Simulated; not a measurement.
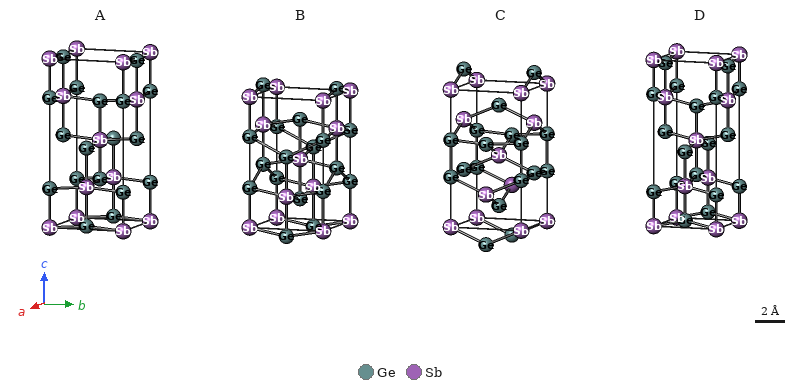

4 geometries from one relaxation of a crystal of Ge2Sb (built on the anatase_141 type) (coarse preliminary run), in shuffled order. Style: ball-and-stick. Shown: the conventional cell (2 times the calculation's cell), slightly off an axis. Lengths and directions refer to the drawn axes.

Case: anti-anatase type (I4_1/amd, No. 141).

Theory: DFT PBE, scalar-relativistic, plane waves, PAW. Settings: plane-wave cutoff 420 eV; k-point mesh 6 × 6 × 6; occupations gaussian; smearing width 0.1 eV; no spin polarisation; cell and atoms relaxed; force threshold 0.04 eV/Å; at most 70 steps.

**Order the frames from highest to lowest energy.**

D, A, B, C. They are steps 0, 4, 9, 18, at +1548 meV per atom, +573 meV per atom, +197 meV per atom relative to the last. The largest moves relative to the cell, 1.56 Å, are those of Ge atoms. Sb stays in place. The volume changes by +4.3 %, with a = b 4.723 → 5.302 Å (+12.3 %), c 11.871 → 9.824 Å (−17.2 %). Among the contacts that change: Ge–Ge 6.966 → 2.654 Å, Ge–Ge 4.643 → 2.658 Å, Ge–Sb 2.452 → 3.585 Å, Ge–Sb 2.417 → 2.881 Å. New bonds form: Ge–Ge (4.64 → 2.66 Å), Ge–Ge (6.97 → 2.65 Å). Bonds break: Ge–Sb (2.45 → 3.59 Å). Among the angles between lasting bonds that change: Sb–Ge–Sb 155.4° → 133.9°, Ge–Sb–Ge 155.4° → 133.9°, Ge–Sb–Ge 92.6° → 98.8°. The space group stays I4_1/amd (No. 141). Over 15 accepted moves (18 points after the start) the energy falls by 1548 meV per atom. The largest force component goes from 1.7 to 0.021 eV/Å. The pressure goes from 38.88 to 0.00 GPa. The line search rejected the trial step at point 14 of the run. The SCF was repeated twice at an unchanged geometry on a basis and grid sized afresh for the cell, which shifted the energy by 3.8 meV per atom at most.

Cost: the PBE cell relaxation behind this (6 atoms in its input) took 3.5 min of wall time on one thread of Arm Neoverse V2, with a peak memory of 0.49 GiB. The command was `dft run input.yaml --threads 1 --pin off --max-ram 2560MiB --backend cpu --events-out ev --progress --plain --runs-dir out`. The host was shared, and the program was a development build.
